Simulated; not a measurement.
```sh
dft run in.yaml --threads 2 --pin off --events-out ev --progress --plain --max-ram 4352MiB
```

```yaml
crystal:
  periodic: [false, false, false]
  atoms:
    - {symbol: C, position_ang: [-0.844373, 0.801784, -0.916140]}
    - {symbol: N, position_ang: [0.088682, 0.642111, -0.066661]}
    - {symbol: Si, position_ang: [0.595866, -0.953315, 0.733141]}
    - {symbol: H, position_ang: [-1.431739, -0.055006, -1.236584]}
    - {symbol: H, position_ang: [-1.063503, 1.784327, -1.326749]}
    - {symbol: H, position_ang: [0.600857, 1.485621, 0.191254]}
    - {symbol: H, position_ang: [2.003064, -1.106342, 0.324920]}
    - {symbol: H, position_ang: [-0.348617, -1.908566, 0.127506]}
    - {symbol: H, position_ang: [0.399783, -0.690623, 2.169323]}
basis:
  gaussian: {orbitals: def2-TZVPP}
total_charge: 1
hamiltonian: {xc: pbe0, dispersion: d4}
output: {orbitals: {seedname: orbitals}}
```

What structure does this define?

The species is CH₆NSi⁺. As SMILES it reads `[CH2+]N[SiH3]`. It has no ring. Among its groups: Si–H bond, Si–N bond. The point group is Cs. Coordination: 1 C trigonal planar; 1 N trigonal planar; 1 Si tetrahedral.

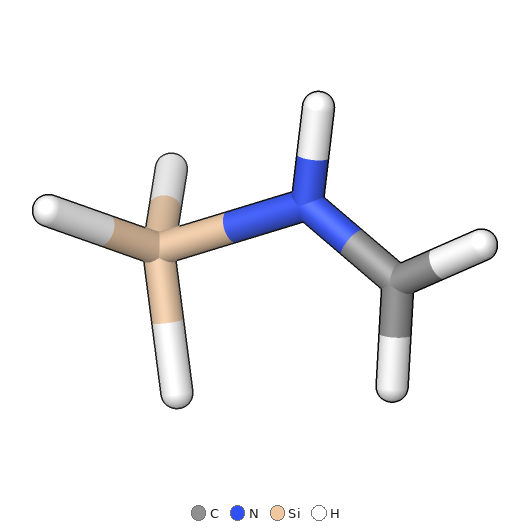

The PBE0-D4/def2-TZVPP run behind this (9 atoms in its input) took 2.6 s on 2 threads of Intel Xeon Platinum 8259CL. The host was shared, and the program was a development build.
